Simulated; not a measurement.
# Se on Ru(0001): change of the work function

How does Se on the fcc site change the work function of Ru(0001) as the layer fills?

Method: plane-wave DFT, PBE, built-in PAW.

### 1. Starting point

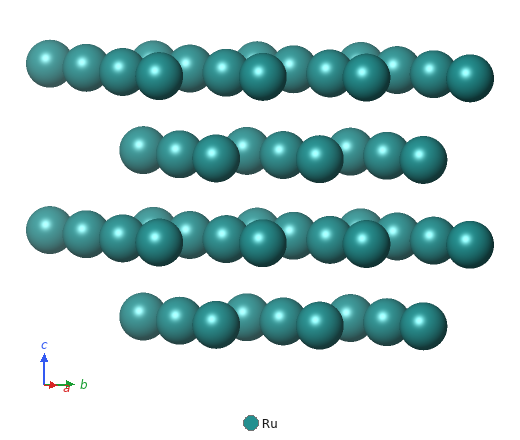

Start, viewed from the side, with the c axis up; ruthenium teal. 3×3×1 cells are drawn. Some periodic images of atoms are drawn too.

The cell holds 4 atoms: 4 Ru. Cell: a = 2.700 Å, b = 2.700 Å, c = 24.415 Å, α = 90.0°, β = 90.0°, γ = 60.0°. Vacuum lies along c.

### 2. The clean slab

The bare slab comes first, as the zero from which every change is counted. The two lowest layers are held at bulk places and the upper ones relax. The dipole correction removes the false field that a one-sided slab makes across the periodic vacuum, so each face gets a flat vacuum level of its own.

input.yaml

```yaml
crystal:
  lattice:
    - [2.7, 0.0, 0.0]
    - [1.35, 2.3382685902, 0.0]
    - [0.0, 0.0, 24.4152]
  atoms:
    - { symbol: Ru, position: [0.6666666667, 0.6666666667, 0.3686228251] }
    - { symbol: Ru, position: [0.0, 0.0, 0.4562076084] }
    - { symbol: Ru, position: [0.6666666667, 0.6666666667, 0.5437923916] }
    - { symbol: Ru, position: [0.0, 0.0, 0.6313771749] }
kpoints:
  mp_grid: { grid: [12, 12, 1] }
hamiltonian:
  xc: pbe
scf:
  occupations: { method: fermi_dirac, width: 0.1 }
  convergence: { dr2_threshold: 1.0e-08 }
efield:
  axis: 3
  dipole_correction: true
  ramp_position: 0.97
  ramp_width: 0.06
relax:
  f_tol: 0.02
  max_steps: 60
  constraints: [{ sites: [0, 1] }]
output:
  write_potential: true
  write_density: true
  volumetric_format: npy
```

Command:

```console
> dft run input.yaml --threads 4 --pin off --max-ram 6144MiB --backend cpu --events-out ev --progress --plain --runs-dir out
```

Numbers of over 12 decimals in the logs are rounded to 6 here.

Output:

```text
Engine: dft, aarch64-unknown-linux-gnu
Pseudopotentials: kind: paw
Pseudopotential: Ru, paw, valence charge 16, recommended cutoff 420 eV (normal), Ru.paw
Functional definition: PBE
  parameter kappa = 0.804
  parameter beta = 0.066725
  exchange = pbe_x(kappa = kappa, mu = beta*pi^2/3)
  correlation = pbe_c(beta = beta)
Crystal: 4 atoms, lattice volume = 154.141 Å³
Basis set: ecut = 420 eV, 3063 PW (Γ), exchange–correlation on 40×40×360 points (8 copies of the dense FFT grid, shifted against one another)
Bands: 39, of which v1, the nominal top of the filled ones, is band 32 counted from 1 (31 counted from 0)
Symmetry: 6 space group operations
k-points: 19 of 144 (time reversal used)
Non-local potential: Ru, projectors of the file, l = 0: 3, l = 1: 2, l = 2: 2, l = 3: 1
PAW form: soft (Blöchl's): semilocal exchange-correlation on the pseudo side does not see the compensation charge
PAW one-centre angular grid: Ru, 590 points (default); XC on 64 Gauss nodes
Initial density: superposition of atomic densities (neutral atoms: chi_scale 0, normalization atom), corrected by the library's trained network
Initial wavefunctions: pseudopotential atomic-orbital guess
Functional: x = pbe(κ = 0.804, μ = 0.219515), c = pbe(β = 0.066725)
SCF iter   1: F=—  HF=-23512.726011 eV  |F-HF|=—  |Δ(HF+E_count)|=         —  Δρ=8.02e-3  dr2=4.20e-1  ethr=1.77e-3  p=0.000 e·Å  D=2.55e-14 V/Å  ΔV_dip=-0.00 eV  dr2_dipole=4.18e-8  V_vac-E_F(+/−)=4.75/4.75 eV  ⟨swp⟩=7.4  Hψ=3258  notcnv=0
efield: sawtooth ramp at fractional position 0.9700 (set: `efield.ramp_position`, or a place that a band, a saddle search or an elastic batch's reference lends), width 0.0600; the density the first Hamiltonian is built on has a dipole p = 0.000 e·Å; the dipole correction subtracts the counter field D = 2.55e-14 V/Å, which shifts the + side's vacuum level by -0.00 eV against the − side's; the planar-averaged density in the ramp window peaks in size at 5.1e-6 e/Å³
preconditioner: auto → LDOS  [metal: Δε(μ)=0.040 eV  Ē_g=4.722 eV  σ=0.100 eV  W_gap=0.10  n_scr=18 (ndim 8)  ℏωp=16.9 eV  f_vac=0.584  D(μ)=4.50/eV (n_scr^D=16)  β→1.0]
SCF iter   2: F=—  HF=-23512.720745 eV  |F-HF|=—  |Δ(HF+E_count)|=   5.27e-3  Δρ=3.31e-3  dr2=3.80e-2  ethr=6.57e-4  p=-0.000 e·Å  D=-1.91e-5 V/Å  ΔV_dip=0.00 eV  dr2_dipole=4.73e-7  V_vac-E_F(+/−)=5.00/5.00 eV  ⟨swp⟩=1.5  Hψ=919  notcnv=0
SCF iter   3: F=—  HF=-23512.717885 eV  |F-HF|=—  |Δ(HF+E_count)|=   2.86e-3  Δρ=6.79e-4  dr2=8.55e-4  ethr=5.94e-5  p=-0.000 e·Å  D=-7.45e-6 V/Å  ΔV_dip=0.00 eV  dr2_dipole=3.12e-7  V_vac-E_F(+/−)=5.05/5.05 eV  ⟨swp⟩=2.0  Hψ=932  notcnv=0
SCF iter   4: F=—  HF=-23512.717813 eV  |F-HF|=—  |Δ(HF+E_count)|=   7.21e-5  Δρ=1.58e-4  dr2=1.09e-4  ethr=1.34e-6  p=-0.000 e·Å  D=-6.72e-6 V/Å  ΔV_dip=0.00 eV  dr2_dipole=3.71e-8  V_vac-E_F(+/−)=5.07/5.07 eV  ⟨swp⟩=2.1  Hψ=1171  notcnv=0
SCF iter   5: F=—  HF=-23512.717803 eV  |F-HF|=—  |Δ(HF+E_count)|=   9.85e-6  Δρ=5.25e-5  dr2=8.28e-6  ethr=1.71e-7  p=0.000 e·Å  D=1.09e-6 V/Å  ΔV_dip=-0.00 eV  dr2_dipole=6.66e-10  V_vac-E_F(+/−)=5.08/5.08 eV  ⟨swp⟩=2.2  Hψ=1114  notcnv=0
SCF iter   6: F=—  HF=-23512.717808 eV  |F-HF|=—  |Δ(HF+E_count)|=   4.23e-6  Δρ=2.85e-5  dr2=1.76e-6  ethr=1.29e-8  p=-0.000 e·Å  D=-2.99e-6 V/Å  ΔV_dip=0.00 eV  dr2_dipole=8.90e-12  V_vac-E_F(+/−)=5.09/5.09 eV  ⟨swp⟩=3.0  Hψ=1434  notcnv=0
SCF iter   7: F=—  HF=-23512.717807 eV  |F-HF|=—  |Δ(HF+E_count)|=   1.27e-7  Δρ=8.99e-6  dr2=2.28e-7  ethr=2.75e-9  p=0.000 e·Å  D=5.73e-8 V/Å  ΔV_dip=-0.00 eV  dr2_dipole=4.93e-11  V_vac-E_F(+/−)=5.09/5.09 eV  ⟨swp⟩=2.5  Hψ=1219  notcnv=0
SCF iter   8: F=—  HF=-23512.717808 eV  |F-HF|=—  |Δ(HF+E_count)|=   1.93e-7  Δρ=3.54e-6  dr2=2.80e-8  ethr=3.56e-10  p=-0.000 e·Å  D=-1.02e-7 V/Å  ΔV_dip=0.00 eV  dr2_dipole=5.43e-13  V_vac-E_F(+/−)=5.09/5.09 eV  ⟨swp⟩=2.8  Hψ=1346  notcnv=0
SCF iter   9: F=-23512.717808 eV  HF=-23512.717808 eV  |F-HF|=1.72e-9  |Δ(HF+E_count)|=   2.23e-8  Δρ=1.12e-6  dr2=1.92e-9  ethr=1.56e-11  p=-0.000 e·Å  D=-1.43e-7 V/Å  ΔV_dip=0.00 eV  dr2_dipole=1.39e-13  V_vac-E_F(+/−)=5.09/5.09 eV  ⟨swp⟩=10.6  Hψ=5495  notcnv=0
SCF 1 converged in 9 iterations: F = -23512.717808 eV  dr2 = 1.92e-9
  greatest PAW one-centre occupation: 0.998 electrons in one spin orbital (limit 2), on the Ru atom at site 3 (counted from 0), in its partial waves of l = 0
relax step   1: F+E_penalty+E_count = -23512.71780769 eV  Δ(F+E_penalty+E_count) = +0.000e0 eV  max|allowed force component| = 5.365e-1 eV/Å  Δτ_max = 0.0000 Å  (9 SCF iters, accepted)
Initial density: handed on by an earlier stage of this run
Initial wavefunctions: those handed on with the density
iter 1 solved again at ethr=2.79e-4 eV; its pass at ethr=3.10e-3 eV (dr2=1.79e-1 eV) is discarded
SCF iter   1: F=—  HF=-23512.732679 eV  |F-HF|=—  |Δ(HF+E_count)|=         —  Δρ=4.18e-3  dr2=1.61e-1  ethr=2.79e-4  p=-0.000 e·Å  D=-3.35e-8 V/Å  ΔV_dip=0.00 eV  dr2_dipole=5.05e-2  V_vac-E_F(+/−)=5.08/5.08 eV  ⟨swp⟩=1.4  Hψ=2246  notcnv=0
efield: sawtooth ramp at fractional position 0.9700 (set: `efield.ramp_position`, or a place that a band, a saddle search or an elastic batch's reference lends), width 0.0600; the density the first Hamiltonian is built on has a dipole p = -0.000 e·Å; the dipole correction subtracts the counter field D = -3.35e-8 V/Å, which shifts the + side's vacuum level by +0.00 eV against the − side's; the planar-averaged density in the ramp window peaks in size at 1.2e-6 e/Å³
preconditioner: auto → LDOS  [metal: Δε(μ)=0.011 eV  Ē_g=4.777 eV  σ=0.100 eV  W_gap=0.03  n_scr=18 (ndim 8)  ℏωp=16.9 eV  f_vac=0.589  D(μ)=4.80/eV (n_scr^D=18)  β→1.0]
SCF iter   2: F=—  HF=-23512.729630 eV  |F-HF|=—  |Δ(HF+E_count)|=   3.05e-3  Δρ=1.47e-3  dr2=8.73e-3  ethr=2.51e-4  p=0.001 e·Å  D=1.54e-3 V/Å  ΔV_dip=-0.04 eV  dr2_dipole=1.08e-3  V_vac-E_F(+/−)=5.04/5.07 eV  ⟨swp⟩=1.8  Hψ=865  notcnv=0
SCF iter   3: F=—  HF=-23512.729683 eV  |F-HF|=—  |Δ(HF+E_count)|=   5.31e-5  Δρ=1.46e-3  dr2=8.06e-3  ethr=1.36e-5  p=0.002 e·Å  D=1.78e-3 V/Å  ΔV_dip=-0.04 eV  dr2_dipole=1.74e-4  V_vac-E_F(+/−)=5.04/5.08 eV  ⟨swp⟩=2.9  Hψ=1565  notcnv=0
SCF iter   4: F=—  HF=-23512.727751 eV  |F-HF|=—  |Δ(HF+E_count)|=   1.93e-3  Δρ=1.69e-4  dr2=7.46e-5  ethr=1.26e-5  p=0.001 e·Å  D=1.75e-3 V/Å  ΔV_dip=-0.04 eV  dr2_dipole=2.30e-6  V_vac-E_F(+/−)=5.03/5.07 eV  ⟨swp⟩=2.4  Hψ=1137  notcnv=0
SCF iter   5: F=—  HF=-23512.727758 eV  |F-HF|=—  |Δ(HF+E_count)|=   7.19e-6  Δρ=6.38e-5  dr2=1.06e-5  ethr=1.17e-7  p=0.001 e·Å  D=1.73e-3 V/Å  ΔV_dip=-0.04 eV  dr2_dipole=2.02e-7  V_vac-E_F(+/−)=5.03/5.07 eV  ⟨swp⟩=3.2  Hψ=1576  notcnv=0
SCF iter   6: F=—  HF=-23512.727762 eV  |F-HF|=—  |Δ(HF+E_count)|=   4.09e-6  Δρ=2.64e-5  dr2=1.29e-6  ethr=1.66e-8  p=0.001 e·Å  D=1.75e-3 V/Å  ΔV_dip=-0.04 eV  dr2_dipole=5.98e-9  V_vac-E_F(+/−)=5.03/5.07 eV  ⟨swp⟩=2.3  Hψ=1096  notcnv=0
SCF iter   7: F=—  HF=-23512.727764 eV  |F-HF|=—  |Δ(HF+E_count)|=   1.76e-6  Δρ=6.73e-6  dr2=1.29e-7  ethr=2.01e-9  p=0.002 e·Å  D=1.77e-3 V/Å  ΔV_dip=-0.04 eV  dr2_dipole=1.81e-8  V_vac-E_F(+/−)=5.03/5.07 eV  ⟨swp⟩=3.2  Hψ=1452  notcnv=0
SCF iter   8: F=—  HF=-23512.727764 eV  |F-HF|=—  |Δ(HF+E_count)|=   1.54e-7  Δρ=2.57e-6  dr2=1.73e-8  ethr=2.01e-10  p=0.002 e·Å  D=1.76e-3 V/Å  ΔV_dip=-0.04 eV  dr2_dipole=5.68e-11  V_vac-E_F(+/−)=5.03/5.07 eV  ⟨swp⟩=2.6  Hψ=1285  notcnv=0
SCF iter   9: F=-23512.727764 eV  HF=-23512.727764 eV  |F-HF|=1.10e-8  |Δ(HF+E_count)|=   8.54e-8  Δρ=8.42e-7  dr2=1.46e-9  ethr=1.56e-11  p=0.002 e·Å  D=1.77e-3 V/Å  ΔV_dip=-0.04 eV  dr2_dipole=8.95e-11  V_vac-E_F(+/−)=5.03/5.07 eV  ⟨swp⟩=10.8  Hψ=5449  notcnv=0
SCF 2 converged in 9 iterations: F = -23512.727764 eV  dr2 = 1.46e-9
relax step   2: F+E_penalty+E_count = -23512.72776402 eV  Δ(F+E_penalty+E_count) = -9.956e-3 eV  max|allowed force component| = 2.640e-1 eV/Å  Δτ_max = 0.0631 Å  (9 SCF iters, accepted)
SCF iter   1: F=—  HF=-23512.732129 eV  |F-HF|=—  |Δ(HF+E_count)|=         —  Δρ=2.15e-3  dr2=4.13e-2  ethr=5.39e-4  p=0.002 e·Å  D=1.77e-3 V/Å  ΔV_dip=-0.04 eV  dr2_dipole=1.13e-2  V_vac-E_F(+/−)=5.03/5.08 eV  ⟨swp⟩=2.5  Hψ=1222  notcnv=0
efield: sawtooth ramp at fractional position 0.9700 (set: `efield.ramp_position`, or a place that a band, a saddle search or an elastic batch's reference lends), width 0.0600; the density the first Hamiltonian is built on has a dipole p = 0.002 e·Å; the dipole correction subtracts the counter field D = 1.77e-3 V/Å, which shifts the + side's vacuum level by -0.04 eV against the − side's; the planar-averaged density in the ramp window peaks in size at 1.5e-6 e/Å³
preconditioner: auto → LDOS  [metal: Δε(μ)=0.014 eV  Ē_g=4.748 eV  σ=0.100 eV  W_gap=0.03  n_scr=18 (ndim 8)  ℏωp=16.9 eV  f_vac=0.586  D(μ)=4.73/eV (n_scr^D=18)  β→1.0]
SCF iter   2: F=—  HF=-23512.731432 eV  |F-HF|=—  |Δ(HF+E_count)|=   6.97e-4  Δρ=7.28e-4  dr2=2.45e-3  ethr=6.45e-5  p=0.001 e·Å  D=1.56e-3 V/Å  ΔV_dip=-0.04 eV  dr2_dipole=5.81e-4  V_vac-E_F(+/−)=5.04/5.08 eV  ⟨swp⟩=1.3  Hψ=911  notcnv=0
SCF iter   3: F=—  HF=-23512.731345 eV  |F-HF|=—  |Δ(HF+E_count)|=   8.67e-5  Δρ=6.75e-4  dr2=1.60e-3  ethr=3.83e-6  p=0.001 e·Å  D=1.09e-3 V/Å  ΔV_dip=-0.03 eV  dr2_dipole=1.21e-4  V_vac-E_F(+/−)=5.05/5.07 eV  ⟨swp⟩=3.1  Hψ=1548  notcnv=0
SCF iter   4: F=—  HF=-23512.731023 eV  |F-HF|=—  |Δ(HF+E_count)|=   3.22e-4  Δρ=9.48e-5  dr2=2.67e-5  ethr=2.50e-6  p=0.001 e·Å  D=1.20e-3 V/Å  ΔV_dip=-0.03 eV  dr2_dipole=7.96e-8  V_vac-E_F(+/−)=5.05/5.07 eV  ⟨swp⟩=2.0  Hψ=1076  notcnv=0
SCF iter   5: F=—  HF=-23512.731020 eV  |F-HF|=—  |Δ(HF+E_count)|=   3.15e-6  Δρ=2.91e-5  dr2=1.95e-6  ethr=4.16e-8  p=0.001 e·Å  D=1.21e-3 V/Å  ΔV_dip=-0.03 eV  dr2_dipole=2.55e-7  V_vac-E_F(+/−)=5.04/5.07 eV  ⟨swp⟩=3.1  Hψ=1467  notcnv=0
SCF iter   6: F=—  HF=-23512.731025 eV  |F-HF|=—  |Δ(HF+E_count)|=   5.56e-6  Δρ=1.06e-5  dr2=2.21e-7  ethr=3.05e-9  p=0.001 e·Å  D=1.21e-3 V/Å  ΔV_dip=-0.03 eV  dr2_dipole=2.00e-9  V_vac-E_F(+/−)=5.05/5.07 eV  ⟨swp⟩=2.2  Hψ=1072  notcnv=0
SCF iter   7: F=—  HF=-23512.731026 eV  |F-HF|=—  |Δ(HF+E_count)|=   3.04e-7  Δρ=3.58e-6  dr2=4.53e-8  ethr=3.45e-10  p=0.001 e·Å  D=1.20e-3 V/Å  ΔV_dip=-0.03 eV  dr2_dipole=5.41e-9  V_vac-E_F(+/−)=5.05/5.07 eV  ⟨swp⟩=2.9  Hψ=1345  notcnv=0
SCF iter   8: F=-23512.731026 eV  HF=-23512.731026 eV  |F-HF|=2.10e-8  |Δ(HF+E_count)|=   4.05e-8  Δρ=1.12e-6  dr2=4.90e-9  ethr=1.56e-11  p=0.001 e·Å  D=1.20e-3 V/Å  ΔV_dip=-0.03 eV  dr2_dipole=1.37e-10  V_vac-E_F(+/−)=5.05/5.08 eV  ⟨swp⟩=10.8  Hψ=5670  notcnv=0
SCF 3 converged in 8 iterations: F = -23512.731026 eV  dr2 = 4.90e-9
relax step   3: F+E_penalty+E_count = -23512.73102571 eV  Δ(F+E_penalty+E_count) = -3.262e-3 eV  max|allowed force component| = 1.726e-2 eV/Å  Δτ_max = 0.0292 Å  (8 SCF iters, accepted)
NSCF: frozen V_eff on 19 k-points
the band table was solved once a step of the walk had ended and its energy, with any forces and stress, was formed, with the checks that follow a solve (3206 applications of the Hamiltonian). They found nothing against the state; the energy, forces and stress were not computed again (output.eigenvalues in the input reference)
WARN: The input density's exchange-correlation potential varies sharply where the density is thin. Do not read a vacuum level from v_tot or v_xc, or from such a field of the output density. On a cell that repeats whose density bears no net charge and no dipole along the vacuum's axis use v_es (v_loc + v_h of the components); under efield.dipole_correction with no amplitude use v_es + v_field, which holds any external [...]
SCF converged after 8 iterations
Free energy (F): -23512.731026 eV
Harris-Foulkes:  -23512.731026 eV  (|F-HF|=2.10e-8)
Internal energy: -23512.573717 eV  (E = F + TS)
E sigma→0 (E₀):  -23512.652371 eV
Entropy (-TS):   -0.157309 eV (-39.327 meV/atom)
Fermi energy:    5.070093 eV
Dipole field:    D = 0.001218 V/Å  (p = 0.001037 e·Å, saw-weighted, corrected)
Work function:   Φ+ = 5.0457 eV   Φ− = 5.0754 eV
Levels:          The Fermi level and band energies are counted from a zero that moves with the ramp; work functions are not
--- Per-component energies (eV) ---
  E_band       = -1382.396262
  E_kinetic    = 2053.424208
  E_local      = -108450.119595  (includes V_loc(G=0)·N_el)
  E_nonlocal   = 1374.134444
  E_hartree    = 52740.331225
  E_xc         = -759.224490
  E_vxc        = -952.769082  (∫ρ·V_xc dr)
  E_paw        = -13843.557212  (= ΣΔE_a)
  E_vpaw       = -887.740785  (= ΣTr[D̂ρ^β])
  E_aug_tail   = -0.000773  (compensation charges beyond the density's cutoff)
  E_efield     = 0.000001  (sawtooth field / dipole correction)
  E_vefield    = 0.000284  (∫n·V_field dr)
  E_ewald      = 43372.438475
  E_smearing   = -0.157309  (= −TS)
  E_closure    = -0.000000  (closes the sum)
  Σ components = -23512.731026   (vs F -23512.731026, Δ=0.00e0)
--- Forces (eV/Å), atoms counted from 1 ---
  atom   1  Ru     0.00000000     0.00000000     0.47191104
  atom   2  Ru    -0.00000000     0.00000000    -0.45864800
  atom   3  Ru     0.00000000    -0.00000000    -0.01725942
  atom   4  Ru    -0.00000000     0.00000000     0.00398377
  max |Σ_I F_I| component: 1.26e-5 eV/Å
--- Band table (eV; the first three rows and the last of 19) ---
  k-point 0: bands = [... 28 lower, 3.1032, 3.1032, 3.3035, 4.2564, 4.2564, 5.1708, 5.2356, 5.2356, ... 3 higher]
  k-point 1: bands = [... 28 lower, 3.1352, 3.2707, 3.3655, 4.0857, 4.2001, 4.6895, 4.9614, 5.1771, ... 3 higher]
  k-point 2: bands = [... 28 lower, 3.2004, 3.4733, 3.6256, 3.7607, 4.0789, 4.3168, 4.8058, 5.0858, ... 3 higher]
  k-point 18: bands = [... 28 lower, 3.0217, 3.8651, 4.4540, 5.7029, 5.7380, 5.7613, 6.1990, 6.2368, ... 3 higher]
--- Relaxed structure (3 steps of the walk, 3 accepted, 0 SCFs on fresh bases) ---
  F+E_penalty+E_count = -23512.73102571 eV   max|allowed force component| = 1.726e-2 eV/Å
  atoms:
    - { symbol: Ru, position: [0.666667, 0.666667, 0.3686228251] }
    - { symbol: Ru, position: [0.0, 0.0, 0.456208] }
    - { symbol: Ru, position: [0.666667, 0.666667, 0.544587] }
    - { symbol: Ru, position: [-1.3936483653075137e-18, 0, 0.629989] }
```

Wall time 7.6 s (4 threads of Arm Neoverse V2, shared host); peak memory 0.45 GiB; 29 s of CPU time.

Step by step:

```tsv
step	energy less that of the first step (eV)	largest force component (eV/Å)
1	0.0000	0.5365
2	-0.0100	0.2640
3	-0.0132	0.0173
```

Forces are held to the 6 operations that the run works with; a distortion that breaks them can't arise in this run.

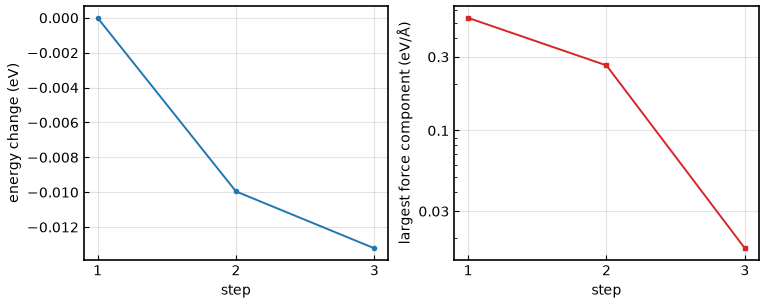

Energy and largest force along the relaxation.

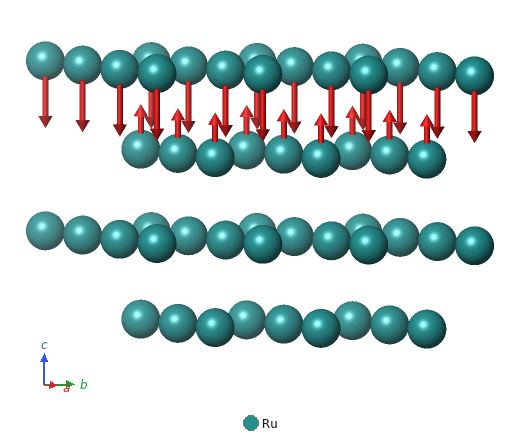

Displacements in the relaxation, exaggerated; the longest in the cell stands for 0.03 Å. 3×3×1 cells are drawn. Some periodic images of atoms are drawn too.

The atoms that moved most (Å):

```tsv
atom	dx	dy	dz	length
Ru4	0.000	0.000	-0.034	0.034
Ru3	0.000	0.000	0.019	0.019
```

The relaxed structure:

```xyz
4
Lattice="2.7000 0.0000 0.0000 1.3500 2.3383 0.0000 0.0000 0.0000 24.4152" Properties=species:S:1:pos:R:3
Ru    2.7000    1.5588    9.0000
Ru    0.0000    0.0000   11.1384
Ru    2.7000    1.5588   13.2962
Ru    0.0000    0.0000   15.3813
```

This step gave:

- energy at zero smearing: -23512.6524 eV
- work function, upper face: 5.046 eV
- work function, lower face: 5.075 eV
- dipole along the normal: 0.001037 e·Å
- step between the vacuum levels: -0.02973 eV

Running mean over 2.138 Å of the planar mean; the ramp of the sawtooth is left out. The electron's electrostatic potential energy less the Fermi level by z:

```tsv
z (Å)	electron's electrostatic potential energy less the Fermi level (eV)
3	5.08
4	5.07
5	5.07
6	4.98
7	3.94
8	-6.27
9	-14.2
10	-14.6
11	-14.8
12	-14.6
13	-14.9
14	-15.4
15	-14.8
16	-11.4
17	1.85
18	4.81
19	5.03
20	5.04
21	5.05
```

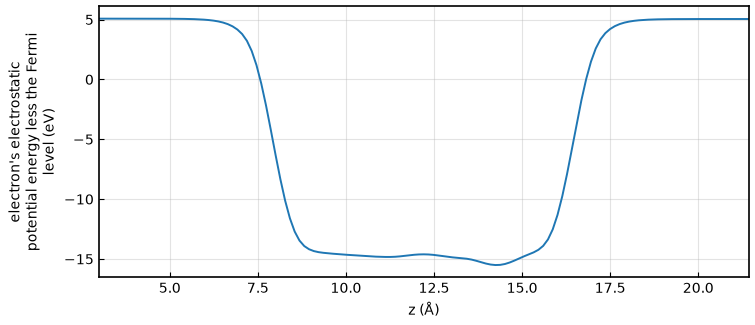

Electron's electrostatic potential energy less the Fermi level against z.

The relaxation took 3 steps and lowered the energy by 0.013 eV; the largest force on the free atoms ends at 0.017 eV/Å.

The work function of the upper face is 5.05 eV.

[end of part 1 of 3]

[Logs are printed without paths, hosts, clocks, repeated set-up lines and the standing remarks that a program may print on its own settings, such as how far it seeks lower states.]

[Hosts, paths, dates, database ids (printed as entryN), source tags and the programs' standing remarks are cut or masked in the printed files.]

[Maps of the electrostatic potential energy from the program leave out the sawtooth potential of an applied field or a dipole correction, so their vacuum need not be flat; planar profiles and work functions include it.]
